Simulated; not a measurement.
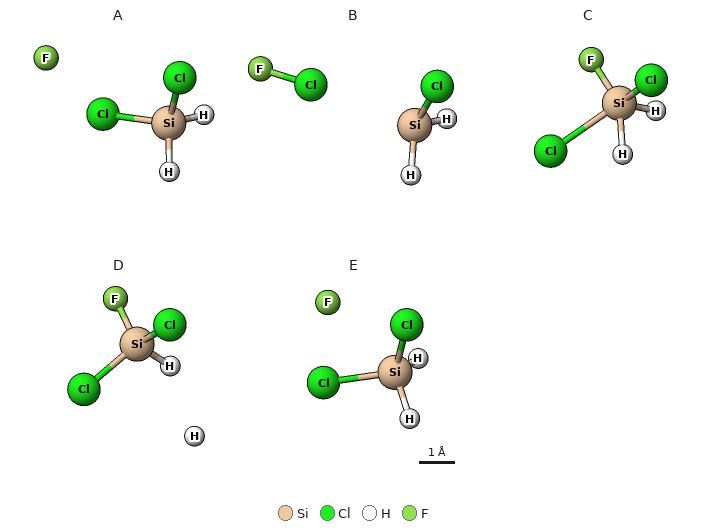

5 geometries from one relaxation of SiH2Cl2F (multiplicity 2), in shuffled order. Style: ball-and-stick. Shown from a free direction.

The run was meant to prepare an end point of a later path (reaction) calculation, from a guessed geometry; whether the relaxed structure still is that end point isn't judged here.

These are results of an electronic-structure code, UKS BLYP-D4/6-31G*, not measurements. Set-up: collinear spin; force threshold 0.03 eV/Å; at most 50 steps.

Order the frames from highest to lowest energy.

Answer. B, A, E, C, D. They are steps 0, 9, 20, 28, 41, at +410.7 kJ/mol, +227.4 kJ/mol, +198.3 kJ/mol, +57.2 kJ/mol relative to the last. After 40 accepted moves (41 points after the start) the energy has fallen by 410.7 kJ/mol. Largest force component: 3.6 eV/Å at the start, 0.028 eV/Å at the end. The line search rejected the trial step at point 38 of the run, counted from 0. The largest move after the best rigid fit is that of the F atom, 2.68 Å. By element the largest moves are F 2.68 Å, Cl 1.78 Å, Si 1.59 Å, H 1.22 Å. Among the contacts that change: F–Si 4.926 → 1.614 Å, H–Si 1.496 → 3.243 Å, Cl–F 1.611 → 2.998 Å, Cl–Si 3.321 → 2.066 Å. New bonds form, among them: Cl–Si (3.32 → 2.07 Å), F–Si (4.93 → 1.61 Å). Bonds break, among them: Cl–F (1.61 → 3.00 Å), H–Si (1.50 → 3.24 Å). Cost: 2.5 min on 2 threads of Arm Neoverse N1, with other jobs on the host, peak memory 0.19 GiB.

Limits of the set-up: the start holds two separate molecules, 3.3 Å apart at their closest, whose relative position is a soft coordinate.
